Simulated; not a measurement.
```yaml
crystal:
  periodic: [false, false, false]
  atoms:
    - {symbol: Si, position_ang: [-0.302773, 0.278000, 0.168678]}
    - {symbol: Cl, position_ang: [1.666609, 0.556760, 0.678100]}
    - {symbol: H, position_ang: [-1.065156, -0.996795, 0.247495]}
    - {symbol: H, position_ang: [-0.248169, 0.787963, -1.227565]}
basis:
  gaussian: {orbitals: def2-TZVPP}
magnetization: {spin_polarized: true, initial_magnetization: 1}
hamiltonian: {xc: r2scan, dispersion: d4}
```

Geometry: moved along internal coordinates away from the minimum.

What structure does this define?

It has 4 atoms: 1 chlorine, 2 hydrogen and 1 silicon (ClH₂Si). SMILES: `[SiH2]Cl`. Among its groups: Si–H bond. It is an open-shell species. Coordination: 1 Si trigonal pyramidal.

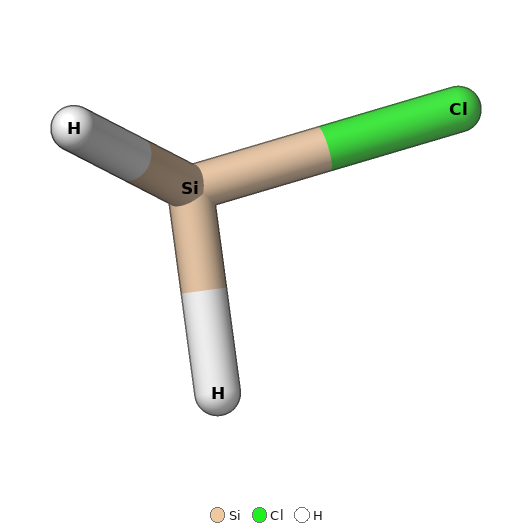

Figure made from data computed with an electronic-structure code.

The run behind this (4 atoms in its input) took 1.6 s on 2 threads (processor not recorded). The program was a development build.
